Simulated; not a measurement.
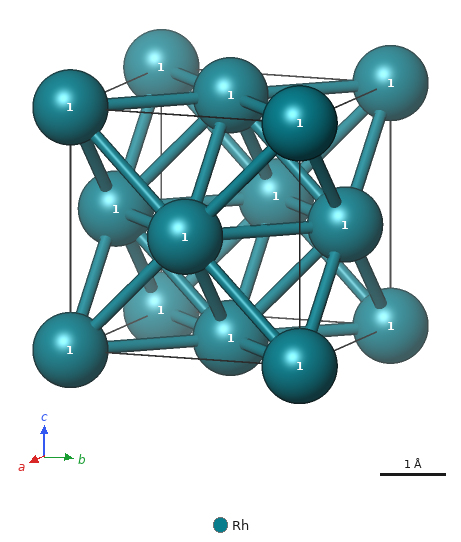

Figure 1. The structure as given in the input (ball-and-stick view of the cell 4 times as large as that of the calculation, set on its symmetry axes, seen slightly off an axis; atoms are numbered from 1 in the order of the input). Near neighbours in the crystal (not all of them lie inside the picture): Rh has 12 Rh at 2.69 Å.

## Geometry relaxation of Rh

System: Rh (Fm-3m, 1 atom in the cell).
Method: DFT, PBE, plane waves, PAW, no spin polarisation.

The structure was built on a prototype by a generator; it need not be a known phase. Figures and captions count atoms from 1; the log counts them from 0 in places.

Input file:
```yaml
crystal:
  lattice:
    - [0.0, 1.9014762304, 1.9014762304]
    - [1.9014762304, 0.0, 1.9014762304]
    - [1.9014762304, 1.9014762304, 0.0]
  atoms:
    - { symbol: Rh, position: [0.0, 0.0, 0.0] }
kpoints:
  mp_grid: { grid: [20, 20, 20] }
scf:
  occupations: { method: fermi_dirac, width: 0.05 }
hamiltonian:
  xc: pbe
  pseudopotentials: { kind: paw }
output:
  forces: true
  stress: true
relax:
  f_tol: 0.005
  max_steps: 40
  cell: {}
```

Hardware: 2 threads of Intel Xeon (Granite Rapids), 64 GiB of memory available, shared host.

Command:
```bash
dft run input.yaml --threads 2 --pin off --max-ram 4096MiB --backend cpu --events-out ev --progress --plain --runs-dir out
```

What the program printed:
```
Engine: dft, x86_64-unknown-linux-gnu
Pseudopotentials: kind: paw
Pseudopotential: Rh, paw, valence charge 17, recommended cutoff 420 eV (normal), Rh.paw
Functional definition: PBE
  parameter kappa = 0.804
  parameter beta = 0.06672455060314922
  exchange = pbe_x(kappa = kappa, mu = beta*pi^2/3)
  correlation = pbe_c(beta = beta)
Crystal: 1 atoms, lattice volume = 13.750 Å³
Basis set: ecut = 420 eV, 283 PW (Γ), exchange–correlation on 36×36×36 points (8 copies of the dense FFT grid, shifted against one another)
Bands: 13, of which v1, the nominal top of the filled ones, is band 9 counted from 1 (8 counted from 0)
Symmetry: 48 space group operations
Space group: Fm-3m (ITA 225), of the structure as read, at distance tolerance 2.4e-5 Å
k-points: 256 of 8000
Non-local potential: Rh, projectors of the file, l = 0: 3, l = 1: 2, l = 2: 2, l = 3: 1
PAW form: soft (Blöchl's): semilocal exchange-correlation on the pseudo side does not see the compensation charge
PAW one-centre angular grid: Rh, 590 points (default); XC on 64 Gauss nodes
Initial density: superposition of atomic densities (neutral atoms: chi_scale 0, normalization atom), corrected by the library's trained network
Initial wavefunctions: pseudopotential atomic-orbital guess
Functional: x = pbe(κ = 0.804, μ = 0.2195149727645171), c = pbe(β = 0.06672455060314922)
SCF iter   1: F=—  HF=-6402.889641 eV  |F-HF|=—  |Δ(HF+E_count)|=         —  Δρ=2.91e-3  dr2=3.83e-4  ethr=1.77e-3  ⟨swp⟩=5.2  Hψ=18625  notcnv=0
preconditioner: auto → none  [metal: Δε(μ)=0.008 eV  Ē_g=14.001 eV  σ=0.050 eV  W_gap=0.04  n_scr=0 (ndim 8)  ℏωp=30.0 eV  f_vac=0.000  D(μ)=1.18/eV (n_scr^D=14)]
SCF iter   2: F=—  HF=-6402.889782 eV  |F-HF|=—  |Δ(HF+E_count)|=   1.40e-4  Δρ=1.47e-3  dr2=6.44e-5  ethr=2.26e-6  ⟨swp⟩=2.7  Hψ=7402  notcnv=0
SCF iter   3: F=—  HF=-6402.889809 eV  |F-HF|=—  |Δ(HF+E_count)|=   2.72e-5  Δρ=7.65e-4  dr2=1.36e-5  ethr=3.79e-7  ⟨swp⟩=2.3  Hψ=4842  notcnv=0
SCF iter   4: F=—  HF=-6402.889825 eV  |F-HF|=—  |Δ(HF+E_count)|=   1.63e-5  Δρ=2.87e-4  dr2=2.16e-6  ethr=7.98e-8  ⟨swp⟩=2.4  Hψ=4736  notcnv=0
SCF iter   5: F=—  HF=-6402.889828 eV  |F-HF|=—  |Δ(HF+E_count)|=   2.50e-6  Δρ=5.53e-5  dr2=1.11e-7  ethr=1.27e-8  ⟨swp⟩=2.1  Hψ=4407  notcnv=0
SCF iter   6: F=-6402.889828 eV  HF=-6402.889828 eV  |F-HF|=7.54e-10  |Δ(HF+E_count)|=   8.30e-8  Δρ=4.92e-6  dr2=5.83e-10  ethr=5.88e-10  ⟨swp⟩=4.0  Hψ=9953  notcnv=0
SCF 1 converged in 6 iterations: F = -6402.889828 eV  dr2 = 5.83e-10
  greatest PAW one-centre occupation: 1.000 electrons in one spin orbital (limit 2), on the Rh atom at site 0 (counted from 0), in its partial waves of l = 0
relax step   1: F+E_penalty+E_count = -6402.88982784 eV  Δ(F+E_penalty+E_count) = +0.000e0 eV  max|allowed force component| = 0.000e0 eV/Å  Δτ_max = 0.0000 Å  P = +5.804 GPa  Ω = 13.750 Å³  (6 SCF iters, dr2 threshold 1.00e-7 eV, accepted)
Crystal: 1 atoms, lattice volume = 14.280 Å³
Initial density: handed on by an earlier stage of this run
Initial wavefunctions: those handed on with the density
iter 1 solved again at ethr=8.70e-6 eV; its pass at ethr=3.10e-3 eV (dr2=1.48e-3 eV) is discarded
SCF iter   1: F=—  HF=-6402.892138 eV  |F-HF|=—  |Δ(HF+E_count)|=         —  Δρ=3.75e-3  dr2=1.84e-3  ethr=8.70e-6  ⟨swp⟩=1.1  Hψ=23021  notcnv=0
preconditioner: auto → none  [metal: Δε(μ)=0.008 eV  Ē_g=13.592 eV  σ=0.050 eV  W_gap=0.04  n_scr=0 (ndim 8)  ℏωp=29.5 eV  f_vac=0.000  D(μ)=1.26/eV (n_scr^D=14)]
SCF iter   2: F=—  HF=-6402.891778 eV  |F-HF|=—  |Δ(HF+E_count)|=   3.60e-4  Δρ=1.87e-3  dr2=2.32e-4  ethr=8.70e-6  ⟨swp⟩=2.3  Hψ=4921  notcnv=0
SCF iter   3: F=—  HF=-6402.891729 eV  |F-HF|=—  |Δ(HF+E_count)|=   4.90e-5  Δρ=7.60e-4  dr2=2.72e-5  ethr=1.36e-6  ⟨swp⟩=2.6  Hψ=4990  notcnv=0
SCF iter   4: F=—  HF=-6402.891740 eV  |F-HF|=—  |Δ(HF+E_count)|=   1.13e-5  Δρ=6.51e-5  dr2=1.52e-7  ethr=1.60e-7  ⟨swp⟩=1.0  Hψ=3328  notcnv=0
SCF iter   5: F=-6402.891740 eV  HF=-6402.891740 eV  |F-HF|=3.18e-10  |Δ(HF+E_count)|=   2.10e-7  Δρ=8.37e-6  dr2=1.67e-9  ethr=5.88e-10  ⟨swp⟩=4.0  Hψ=10673  notcnv=0
SCF 2 converged in 5 iterations: F = -6402.891740 eV  dr2 = 1.67e-9
relax step   2: F+E_penalty+E_count = -6402.89174036 eV  Δ(F+E_penalty+E_count) = -1.913e-3 eV  max|allowed force component| = 0.000e0 eV/Å  Δτ_max = 0.0000 Å  P = -4.041 GPa  Ω = 14.280 Å³  energy of the carried Pulay correction = -3.735e-4 eV  (5 SCF iters, dr2 threshold 1.00e-7 eV, accepted)
Crystal: 1 atoms, lattice volume = 14.057 Å³
iter 1 solved again at ethr=1.99e-6 eV; its pass at ethr=3.10e-3 eV (dr2=3.39e-4 eV) is discarded
SCF iter   1: F=—  HF=-6402.894943 eV  |F-HF|=—  |Δ(HF+E_count)|=         —  Δρ=1.58e-3  dr2=3.22e-4  ethr=1.99e-6  ⟨swp⟩=1.9  Hψ=22709  notcnv=0
preconditioner: auto → none  [metal: Δε(μ)=0.008 eV  Ē_g=13.752 eV  σ=0.050 eV  W_gap=0.04  n_scr=0 (ndim 8)  ℏωp=29.7 eV  f_vac=0.000  D(μ)=1.22/eV (n_scr^D=14)]
SCF iter   2: F=—  HF=-6402.894878 eV  |F-HF|=—  |Δ(HF+E_count)|=   6.48e-5  Δρ=7.75e-4  dr2=3.88e-5  ethr=1.89e-6  ⟨swp⟩=2.1  Hψ=4599  notcnv=0
SCF iter   3: F=—  HF=-6402.894870 eV  |F-HF|=—  |Δ(HF+E_count)|=   7.98e-6  Δρ=3.13e-4  dr2=4.49e-6  ethr=2.28e-7  ⟨swp⟩=2.6  Hψ=5088  notcnv=0
SCF iter   4: F=-6402.894871 eV  HF=-6402.894871 eV  |F-HF|=2.07e-8  |Δ(HF+E_count)|=   1.08e-6  Δρ=2.75e-5  dr2=2.43e-8  ethr=5.88e-10  ⟨swp⟩=3.0  Hψ=12079  notcnv=0
SCF 3 converged in 4 iterations: F = -6402.894871 eV  dr2 = 2.43e-8
relax step   3: F+E_penalty+E_count = -6402.89487124 eV  Δ(F+E_penalty+E_count) = -3.131e-3 eV  max|allowed force component| = 0.000e0 eV/Å  Δτ_max = 0.0000 Å  P = -0.186 GPa  Ω = 14.057 Å³  energy of the carried Pulay correction = -2.185e-4 eV  (4 SCF iters, dr2 threshold 1.00e-7 eV, accepted)
Crystal: 1 atoms, lattice volume = 14.047 Å³
iter 1 solved again at ethr=4.31e-9 eV; its pass at ethr=3.10e-3 eV (dr2=7.32e-7 eV) is discarded
SCF iter   1: F=—  HF=-6402.894883 eV  |F-HF|=—  |Δ(HF+E_count)|=         —  Δρ=8.74e-5  dr2=7.74e-7  ethr=4.31e-9  ⟨swp⟩=2.0  Hψ=21937  notcnv=0
preconditioner: auto → none  [metal: Δε(μ)=0.008 eV  Ē_g=13.764 eV  σ=0.050 eV  W_gap=0.04  n_scr=0 (ndim 8)  ℏωp=29.7 eV  f_vac=0.000  D(μ)=1.22/eV (n_scr^D=14)]
SCF iter   2: F=—  HF=-6402.894885 eV  |F-HF|=—  |Δ(HF+E_count)|=   1.81e-6  Δρ=4.65e-5  dr2=1.09e-7  ethr=4.31e-9  ⟨swp⟩=2.1  Hψ=4530  notcnv=0
SCF iter   3: F=-6402.894885 eV  HF=-6402.894885 eV  |F-HF|=8.55e-9  |Δ(HF+E_count)|=   2.61e-9  Δρ=2.09e-5  dr2=1.93e-8  ethr=5.06e-10  ⟨swp⟩=3.9  Hψ=9472  notcnv=0
SCF 4 converged in 3 iterations: F = -6402.894885 eV  dr2 = 1.93e-8
relax step   4: F+E_penalty+E_count = -6402.89488455 eV  Δ(F+E_penalty+E_count) = -1.331e-5 eV  max|allowed force component| = 0.000e0 eV/Å  Δτ_max = 0.0000 Å  P = +0.006 GPa  Ω = 14.047 Å³  energy of the carried Pulay correction = -2.111e-4 eV  (3 SCF iters, dr2 threshold 8.60e-8 eV, accepted)
Basis set: ecut = 420 eV, 283 PW (Γ), exchange–correlation on 40×40×40 points (8 copies of the dense FFT grid, shifted against one another)
Initial wavefunctions: pseudopotential atomic-orbital guess (no wavefunctions were taken with the density)
iter 1 solved again at ethr=1.14e-8 eV; its pass at ethr=3.10e-3 eV (dr2=1.93e-6 eV) is discarded
SCF iter   1: F=—  HF=-6402.895084 eV  |F-HF|=—  |Δ(HF+E_count)|=         —  Δρ=2.01e-4  dr2=1.93e-7  ethr=1.14e-8  ⟨swp⟩=3.2  Hψ=28157  notcnv=0
SCF iter   2: F=—  HF=-6402.895092 eV  |F-HF|=—  |Δ(HF+E_count)|=   8.47e-6  Δρ=1.00e-4  dr2=4.51e-8  ethr=1.13e-9  ⟨swp⟩=2.0  Hψ=5524  notcnv=0
SCF iter   3: F=—  HF=-6402.895095 eV  |F-HF|=—  |Δ(HF+E_count)|=   2.91e-6  Δρ=1.98e-5  dr2=1.55e-8  ethr=2.65e-10  ⟨swp⟩=2.1  Hψ=4275  notcnv=0
SCF iter   4: F=—  HF=-6402.895095 eV  |F-HF|=—  |Δ(HF+E_count)|=   8.36e-8  Δρ=1.74e-6  dr2=1.10e-10  ethr=9.10e-11  ⟨swp⟩=2.5  Hψ=4980  notcnv=0
SCF iter   5: F=-6402.895095 eV  HF=-6402.895095 eV  |F-HF|=0.00e0  |Δ(HF+E_count)|=  1.28e-10  Δρ=1.41e-7  dr2=6.94e-13  ethr=1.00e-12  ⟨swp⟩=5.1  Hψ=13138  notcnv=0
SCF 5 converged in 5 iterations: F = -6402.895095 eV  dr2 = 6.94e-13
relax step   5: F+E_penalty+E_count = -6402.89509512 eV  Δ(F+E_penalty+E_count) = -2.106e-4 eV  max|allowed force component| = 0.000e0 eV/Å  Δτ_max = 0.0000 Å  P = +0.001 GPa  Ω = 14.047 Å³  stress off target by 8.15e-4 GPa  SCF on the basis re-selected at this cell (its energy is not comparable with the rows above)  (5 SCF iters)
```

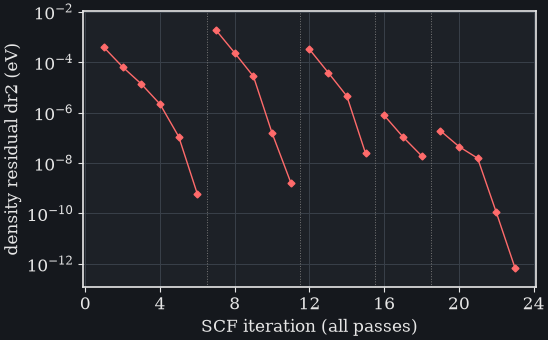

Figure 2. Convergence of the self-consistent field: density residual dr2 against the SCF iteration. The dotted lines part the SCF passes of the relaxation: geometry steps, rejected trials and re-solves on a re-selected basis. The 5 passes take 3 to 6 iterations each, 23 in all.

```
basis re-selected at this cell: Δ(F+E_penalty+E_count) = -2.106e-4 eV, ΔP = -0.006 GPa vs the last step (what re-selecting the basis moved, of the pressure what is left beyond the Pulay correction that the steps carried, after the strain that the cell walked since its last selection, with what the two solves' SCF thresholds leave and, on support functions, any second-order correction that the steps lacked; it is no measure of the basis error at this ecutwfc). The dense FFT grid was sized anew with the basis: this SCF ran on 20×20×20 points, the steps before it on 18×18×18, so part of this shift can come from that change (see relax.cell in the input reference). This SCF's stress stands 8.15e-4 GPa from its target on what of the cell is left free (relax.cell.stress_tol is 5.00e-2 GPa) and its largest allowed force component is 0.00e0 eV/Å (relax.f_tol is 5.00e-3 eV/Å): within both
SCF converged after 5 iterations
Free energy (F): -6402.895095 eV
Harris-Foulkes:  -6402.895095 eV  (|F-HF|=0.00e0)
Internal energy: -6402.884842 eV  (E = F + TS)
E sigma→0 (E₀):  -6402.889969 eV
Entropy (-TS):   -0.010253 eV (-10.253 meV/atom)
Fermi energy:    21.784711 eV
--- Per-component energies (eV) ---
  E_band       = -94.180385
  E_kinetic    = 572.827600
  E_local      = -1589.593467  (includes V_loc(G=0)·N_el)
  E_nonlocal   = 354.543037
  E_hartree    = 558.725892
  E_xc         = -221.765806
  E_vxc        = -278.388058  (∫ρ·V_xc dr)
  E_paw        = -3586.862265  (= ΣΔE_a)
  E_vpaw       = -271.022179  (= ΣTr[D̂ρ^β])
  E_aug_tail   = 0.000885  (compensation charges beyond the density's cutoff)
  E_ewald      = -2490.760718
  E_smearing   = -0.010253  (= −TS)
  E_closure    = 0.000000  (closes the sum)
  Σ components = -6402.895095   (vs F -6402.895095, Δ=0.00e0)
--- Forces (eV/Å), atoms counted from 1 ---
  atom   1  Rh    -0.00000000     0.00000000     0.00000000
  max |Σ_I F_I| component: 6.78e-32 eV/Å
--- Stress (GPa, compression-positive) ---
        0.000815      -0.000000      -0.000000
       -0.000000       0.000815      -0.000000
       -0.000000      -0.000000       0.000815
  P = ⅓ Tr σ = 0.0008 GPa (0.008 kbar)
--- Relaxed structure (4 steps of the walk, 4 accepted, 1 SCFs on fresh bases) ---
  F+E_penalty+E_count = -6402.89509512 eV   max|allowed force component| = 0.000e0 eV/Å   (the final SCF, on the basis selected at the relaxed cell)
  cell:  # Å, volume = 14.0469 Å³
    - [-2.22922526439182e-34, 1.9150667621469561, 1.9150667621469561]
    - [1.9150667621469561, -4.4584505287836366e-35, 1.9150667621469561]
    - [1.9150667621469561, 1.9150667621469561, 2.5476860164477963e-35]
  atoms:
    - { symbol: Rh, position: [0.0, 0.0, 0.0] }
```

Trajectory as extended XYZ (Å, eV, eV/Å), 5 frames, from step=1 to step=5:
```
1
Lattice="0.0000 1.9015 1.9015 1.9015 0.0000 1.9015 1.9015 1.9015 0.0000" Properties=species:S:1:pos:R:3:forces:R:3 step=1 energy=-6402.88983 pressure_GPa=5.80
Rh    0.0000    0.0000    0.0000    0.0000   0.0000   0.0000
1
Lattice="0.0000 1.9256 1.9256 1.9256 0.0000 1.9256 1.9256 1.9256 0.0000" Properties=species:S:1:pos:R:3:forces:R:3 step=2 energy=-6402.89174 pressure_GPa=-4.04
Rh    0.0000    0.0000    0.0000    0.0000   0.0000   0.0000
1
Lattice="0.0000 1.9155 1.9155 1.9155 0.0000 1.9155 1.9155 1.9155 0.0000" Properties=species:S:1:pos:R:3:forces:R:3 step=3 energy=-6402.89487 pressure_GPa=-0.19
Rh    0.0000    0.0000    0.0000    0.0000   0.0000   0.0000
1
Lattice="0.0000 1.9151 1.9151 1.9151 0.0000 1.9151 1.9151 1.9151 0.0000" Properties=species:S:1:pos:R:3:forces:R:3 step=4 energy=-6402.89488 pressure_GPa=0.01
Rh    0.0000    0.0000    0.0000    0.0000   0.0000   0.0000
1
Lattice="0.0000 1.9151 1.9151 1.9151 0.0000 1.9151 1.9151 1.9151 0.0000" Properties=species:S:1:pos:R:3:forces:R:3 step=5 energy=-6402.89509 pressure_GPa=0.00
Rh    0.0000    0.0000    0.0000    0.0000   0.0000   0.0000
```

Results in brief:

| quantity | value |
| --- | --- |
| outcome | converged |
| space group (tolerance 0.01 Å) | Fm-3m (225) |
| electrons treated | 17 |
| free energy | −6402.8951 eV |
| Fermi energy | 21.785 eV |
| pressure | 0.00 GPa |
| final volume | 14.05 Å³ |
| largest force (length of the vector) at the end | under 0.001 eV/Å |
| final cell | a = 2.708 Å, b = 2.708 Å, c = 2.708 Å, α = 60.00°, β = 60.00°, γ = 60.00° |
| wall time | 2.7 s (CPU time 4.8 s) |
| peak memory | 0.38 GiB |

Remarks:

Settings chosen away from the usual ones: hamiltonian.xc = "pbe".
